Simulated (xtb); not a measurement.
**Geometry relaxation, with input and output: CH4F2NSi (charge −1) (part 1 of 4)**

System: CH4F2NSi, charge −1.
Method: GFN2-xTB, ALPB solvent water (xtb 6.7.1 later snapshot).

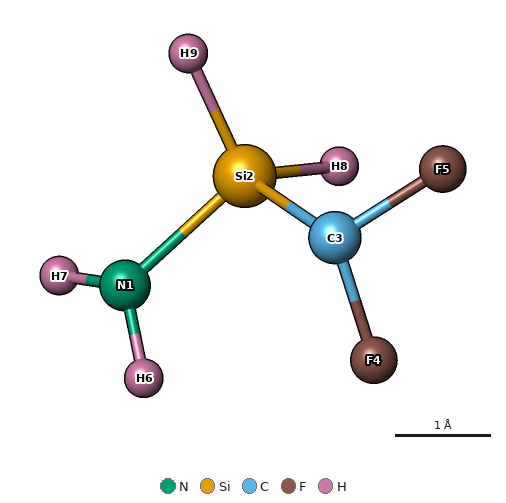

Figure 1. The structure as given in the input (ball-and-stick view, seen at a tilt; atoms are numbered from 1 in the order of the input).

## Input file (geom.xyz)
```
9
CH4F2NSi
N     -0.144200     0.612180     1.484130
Si    -0.658470     0.467540    -0.144620
C      0.731790    -0.639370    -0.903650
F      0.837170    -1.818630    -0.219890
F      0.437540    -0.981760    -2.189450
H      0.237650    -0.191350     1.958710
H     -0.671730     1.177760     2.128370
H     -1.923370    -0.214470    -0.428750
H     -0.583160     1.784690    -0.768420
```

Run on 1 thread of Arm Neoverse N1, 98 GiB of memory available, shared host.

Launched with:
```bash
xtb geom.xyz --alpb water --gfn 2 --ohess --chrg -1 --parallel 1 | tee out.txt
```

## Log
```
* xtb version 6.7.1
   ID    Z sym.   atoms
    1    7 N      1
    2   14 Si     2
    3    6 C      3
    4    9 F      4, 5
    5    1 H      6-9

           -------------------------------------------------
          |                Calculation Setup                |
           -------------------------------------------------

          program call               : xtb geom.xyz --alpb water --gfn 2 --ohess --chrg -1 --parallel 1
          coordinate file            : geom.xyz
          omp threads                :                     1

           -------------------------------------------------
          |                 G F N 2 - x T B                 |
           -------------------------------------------------

      * Hamiltonian:
        H0-scaling (s, p, d)           1.850000    2.230000    2.230000
        zeta-weighting                 0.500000
      * Dispersion:
        s8                             2.700000
        a1                             0.520000
        a2                             5.000000
        s9                             5.000000
      * Repulsion:
        kExp                           1.500000    1.000000
        rExp                           1.000000
      * Coulomb:
        alpha                          2.000000
        third order                    shell-resolved
        anisotropic                    true
        a3                             3.000000
        a5                             4.000000
        cn-shift                       1.200000
        cn-exp                         4.000000
        max-rad                        5.000000

      * Solvation model:               ALPB
        Solvent                        water
        Parameter file                 internal GFN2-xTB/ALPB
        Dielectric constant                8.0200E+01
        Reference state                gsolv [1 M gas/solution]
        Free energy shift                  1.0808E-03 Eh       6.7819E-01 kcal/mol
        Temperature                        2.9815E+02 K
        Density                            1.0000E+00 kg/L
        Solvent mass                       1.8000E+01 g/mol
        Interaction kernel             P16
        Born radius scaling (c1)           1.4744E+00
        Born radii integrator          GBOBC
        Born offset                        0.0000E+00 a0       0.0000E+00 AA
        H-bond correction              true
        Ion screening                  false
        Surface tension                    1.0000E-05 Eh       1.5569E+01 dyn/cm
        Grid points                               230 per atom

          ...................................................
          :                      SETUP                      :
          :.................................................:
          :  # basis functions                  30          :
          :  # atomic orbitals                  29          :
          :  # shells                           15          :
          :  # electrons                        32          :
          :  max. iterations                   250          :
          :  Hamiltonian                  GFN2-xTB          :
          :  restarted?                      false          :
          :  GBSA solvation                   true          :
          :  PC potential                    false          :
          :  electronic temp.          300.0000000     K    :
          :  accuracy                    1.0000000          :
          :  -> integral cutoff          0.2500000E+02      :
          :  -> integral neglect         0.1000000E-07      :
          :  -> SCF convergence          0.1000000E-05 Eh   :
          :  -> wf. convergence          0.1000000E-03 e    :
          :  Broyden damping             0.4000000          :
          :  net charge                         -1          :
          :  unpaired electrons                  0          :
          ...................................................

 iter      E             dE          RMSdq      gap      omega  full diag
   1    -18.5947013 -0.185947E+02  0.662E+00    4.33       0.0  T
   2    -18.6314082 -0.367069E-01  0.452E+00    3.00       1.0  T
   3    -18.6343381 -0.292990E-02  0.277E+00    3.65       1.0  T
   4    -18.6329304  0.140765E-02  0.146E+00    3.12       1.0  T
   5    -18.6398731 -0.694268E-02  0.414E-01    3.50       1.0  T
   6    -18.6400886 -0.215509E-03  0.169E-01    3.44       1.0  T
   7    -18.6400941 -0.543163E-05  0.491E-02    3.46       1.0  T
   8    -18.6401011 -0.704120E-05  0.288E-02    3.45       1.2  T
   9    -18.6401012 -0.126729E-06  0.950E-03    3.45       3.5  T
  10    -18.6401013 -0.117017E-06  0.236E-03    3.45      14.1  T
  11    -18.6401013 -0.127639E-07  0.170E-03    3.45      19.7  T
  12    -18.6401014 -0.824642E-08  0.382E-04    3.45      87.3  T
  13    -18.6401014 -0.228560E-09  0.191E-04    3.45     174.6  T

   *** convergence criteria satisfied after 13 iterations ***

         #    Occupation            Energy/Eh            Energy/eV
      -------------------------------------------------------------
         1        2.0000           -0.7590271             -20.6542
       ...           ...                  ...                  ...
        10        2.0000           -0.4447462             -12.1022
        11        2.0000           -0.4346839             -11.8284
        12        2.0000           -0.4314656             -11.7408
        13        2.0000           -0.4085289             -11.1166
        14        2.0000           -0.3636832              -9.8963
        15        2.0000           -0.3544932              -9.6463
        16        2.0000           -0.2476077              -6.7377 (HOMO)
        17                         -0.1207866              -3.2868 (LUMO)
        18                         -0.1123210              -3.0564
        19                         -0.0745755              -2.0293
        20                          0.0078711               0.2142
        21                          0.0228198               0.6210
       ...                                ...                  ...
        29                          0.7495732              20.3969
      -------------------------------------------------------------
                  HL-Gap            0.1268211 Eh            3.4510 eV
             Fermi-level           -0.1841971 Eh           -5.0123 eV

 SCC (total)                   0 d,  0 h,  0 min,  0.007 sec
 SCC setup                      ...        0 min,  0.000 sec (  4.126%)
 Dispersion                     ...        0 min,  0.000 sec (  0.712%)
 classical contributions        ...        0 min,  0.000 sec (  0.131%)
 integral evaluation            ...        0 min,  0.001 sec ( 12.926%)
 iterations                     ...        0 min,  0.004 sec ( 55.585%)
 molecular gradient             ...        0 min,  0.002 sec ( 24.836%)
 printout                       ...        0 min,  0.000 sec (  1.492%)

         :::::::::::::::::::::::::::::::::::::::::::::::::::::
         ::                     SUMMARY                     ::
         :::::::::::::::::::::::::::::::::::::::::::::::::::::
         :: total energy             -18.538986736248 Eh    ::
         :: w/o Gsasa/hb/shift       -18.535556757339 Eh    ::
         :: gradient norm              0.139309111540 Eh/a0 ::
         :: HOMO-LUMO gap              3.450976497821 eV    ::
         ::.................................................::
         :: SCC energy               -18.640098569432 Eh    ::
         :: -> isotropic ES            0.192142302131 Eh    ::
         :: -> anisotropic ES         -0.000180994740 Eh    ::
         :: -> anisotropic XC         -0.005515297668 Eh    ::
         :: -> dispersion             -0.005695724871 Eh    ::
         :: -> Gsolv                  -0.104862048434 Eh    ::
         ::    -> Gelec               -0.101432069525 Eh    ::
         ::    -> Gsasa                0.002742082371 Eh    ::
         ::    -> Ghb                 -0.007252820978 Eh    ::
         ::    -> Gshift               0.001080759698 Eh    ::
         :: repulsion energy           0.101111833184 Eh    ::
         :: add. restraining           0.000000000000 Eh    ::
         :: total charge              -1.000000000000 e     ::
         :::::::::::::::::::::::::::::::::::::::::::::::::::::

      -----------------------------------------------------------
     |                   =====================                   |
     |                        A N C O P T                        |
     |                   =====================                   |
     |               Approximate Normal Coordinate               |
     |                Rational Function Optimizer                |
      -----------------------------------------------------------

          ...................................................
          :                      SETUP                      :
          :.................................................:
          :   optimization level            normal          :
          :   max. optcycles                   200          :
          :   ANC micro-cycles                  20          :
          :   degrees of freedom                21          :
          :.................................................:
          :   RF solver                   davidson          :
          :   write xtbopt.log                true          :
          :   linear?                        false          :
          :   energy convergence         0.5000000E-05 Eh   :
          :   grad. convergence          0.1000000E-02 Eh/α :
          :   maximum RF displ.          1.0000000          :
          :   Hlow (freq-cutoff)         0.1000000E-01      :
          :   Hmax (freq-cutoff)         5.0000000          :
          :   S6 in model hess.         20.0000000          :
          ...................................................

generating ANC from exact Hessian ...
Using Lindh-Hessian (1995)
 Shifting diagonal of input Hessian by    4.6655407111026795E-003
 Lowest  eigenvalues of input Hessian
    0.000000    0.000000    0.000000    0.000000    0.000000    0.000000
    0.010000    0.012260    0.014757    0.020265    0.023536    0.029910
    0.036144    0.046126    0.057548    0.122209    0.139389    0.195700
 Highest eigenvalues
    0.635969    0.712508    1.234550    1.391240    1.449531    1.604729

........................................................................
.............................. CYCLE    1 ..............................
........................................................................

 iter      E             dE          RMSdq      gap      omega  full diag
   1    -18.6401014 -0.186401E+02  0.362E-05    3.45       0.0  T
   2    -18.6401014 -0.255795E-12  0.222E-05    3.45    1501.0  T
   3    -18.6401014  0.461853E-12  0.186E-05    3.45    1792.1  T
     SCC iter.                  ...        0 min,  0.001 sec
     gradient                   ...        0 min,  0.002 sec
 * total energy  :   -18.5389867 Eh     change       -0.9668355E-10 Eh
   gradient norm :     0.1393102 Eh/α   predicted     0.0000000E+00 (-100.00%)
   displ. norm   :     0.3990632 α      lambda       -0.2486888E-01
   maximum displ.:     0.2199725 α      in ANC's #9, #5, #3, ...

........................................................................
.............................. CYCLE    2 ..............................
........................................................................

 iter      E             dE          RMSdq      gap      omega  full diag
   1    -18.6472029 -0.186472E+02  0.125E+00    4.19       0.0  T
   2    -18.6477526 -0.549658E-03  0.807E-01    4.18       1.0  T
   3    -18.6476674  0.851652E-04  0.276E-01    4.24       1.0  T
   4    -18.6477248 -0.573833E-04  0.125E-01    4.15       1.0  T
   5    -18.6478099 -0.850705E-04  0.419E-02    4.19       1.0  T
   6    -18.6478103 -0.443397E-06  0.242E-02    4.19       1.4  T
   7    -18.6478103  0.157875E-08  0.934E-03    4.19       3.6  T
   8    -18.6478104 -0.823178E-07  0.210E-03    4.19      15.9  T
   9    -18.6478104 -0.231791E-08  0.137E-03    4.19      24.4  T
  10    -18.6478104 -0.378041E-09  0.394E-04    4.19      84.6  T
  11    -18.6478104 -0.221483E-09  0.110E-04    4.19     302.0  T
     SCC iter.                  ...        0 min,  0.003 sec
     gradient                   ...        0 min,  0.002 sec
 * total energy  :   -18.5554561 Eh     change       -0.1646937E-01 Eh
   gradient norm :     0.0581667 Eh/α   predicted    -0.1441464E-01 ( -12.48%)
   displ. norm   :     0.3037702 α      lambda       -0.6984993E-02
   maximum displ.:     0.1930363 α      in ANC's #5, #6, #4, ...

........................................................................
.............................. CYCLE    3 ..............................
........................................................................

 iter      E             dE          RMSdq      gap      omega  full diag
   1    -18.6473695 -0.186474E+02  0.578E-01    4.35       0.0  T
   2    -18.6474713 -0.101771E-03  0.338E-01    4.38       1.0  T
   3    -18.6474678  0.349780E-05  0.149E-01    4.35       1.0  T
   4    -18.6474809 -0.130693E-04  0.437E-02    4.37       1.0  T
   5    -18.6474816 -0.704764E-06  0.318E-02    4.36       1.0  T
   6    -18.6474845 -0.289344E-05  0.907E-03    4.37       3.7  T
   7    -18.6474845 -0.138893E-07  0.270E-03    4.37      12.4  T
   8    -18.6474845 -0.551434E-08  0.888E-04    4.37      37.6  T
   9    -18.6474845 -0.195154E-09  0.397E-04    4.37      84.0  T
     SCC iter.                  ...        0 min,  0.003 sec
     gradient                   ...        0 min,  0.002 sec
 * total energy  :   -18.5594295 Eh     change       -0.3973413E-02 Eh
   gradient norm :     0.0141130 Eh/α   predicted    -0.3814776E-02 (  -3.99%)
   displ. norm   :     0.2068074 α      lambda       -0.1086163E-02
   maximum displ.:     0.1187570 α      in ANC's #4, #1, #3, ...

........................................................................
.............................. CYCLE    4 ..............................
........................................................................

 iter      E             dE          RMSdq      gap      omega  full diag
   1    -18.6480753 -0.186481E+02  0.351E-01    4.46       0.0  T
   2    -18.6480925 -0.172227E-04  0.228E-01    4.47       1.0  T
   3    -18.6480726  0.199488E-04  0.941E-02    4.43       1.0  T
   4    -18.6480970 -0.244284E-04  0.431E-02    4.46       1.0  T
   5    -18.6480998 -0.274368E-05  0.197E-02    4.46       1.7  T
   6    -18.6480999 -0.135536E-06  0.740E-03    4.46       4.5  T
   7    -18.6480999 -0.241907E-07  0.422E-03    4.46       7.9  T
   8    -18.6480999 -0.246639E-08  0.136E-03    4.46      24.5  T
   9    -18.6480999 -0.724981E-09  0.413E-04    4.46      80.8  T
  10    -18.6480999 -0.337259E-10  0.213E-04    4.46     156.8  T
     SCC iter.                  ...        0 min,  0.003 sec
     gradient                   ...        0 min,  0.002 sec
 * total energy  :   -18.5600926 Eh     change       -0.6631156E-03 Eh
   gradient norm :     0.0087814 Eh/α   predicted    -0.5663079E-03 ( -14.60%)
   displ. norm   :     0.1082192 α      lambda       -0.2877457E-03
   maximum displ.:     0.0747073 α      in ANC's #1, #4, #8, ...

........................................................................
.............................. CYCLE    5 ..............................
........................................................................

 iter      E             dE          RMSdq      gap      omega  full diag
   1    -18.6484458 -0.186484E+02  0.143E-01    4.48       0.0  T
   2    -18.6484477 -0.189507E-05  0.940E-02    4.49       1.0  T
   3    -18.6484445  0.320489E-05  0.425E-02    4.48       1.0  T
   4    -18.6484489 -0.440572E-05  0.235E-02    4.49       1.4  T
   5    -18.6484491 -0.185753E-06  0.572E-03    4.49       5.8  T
   6    -18.6484492 -0.314717E-07  0.325E-03    4.49      10.3  T
   7    -18.6484492 -0.321104E-08  0.146E-03    4.49      22.9  T
   8    -18.6484492 -0.346326E-09  0.556E-04    4.49      60.0  T
   9    -18.6484492 -0.677325E-10  0.151E-04    4.49     221.3  T
     SCC iter.                  ...        0 min,  0.003 sec
     gradient                   ...        0 min,  0.002 sec
 * total energy  :   -18.5603040 Eh     change       -0.2113661E-03 Eh
   gradient norm :     0.0084687 Eh/α   predicted    -0.1455573E-03 ( -31.13%)
   displ. norm   :     0.1185295 α      lambda       -0.2611820E-03
   maximum displ.:     0.0831319 α      in ANC's #1, #4, #7, ...

........................................................................
.............................. CYCLE    6 ..............................
........................................................................
```

Time and hardware: the xtb run behind this (9 atoms in its input) took 0.4 s of wall time on one thread of Arm Neoverse N1. The machine was shared with other jobs, which can slow a run.
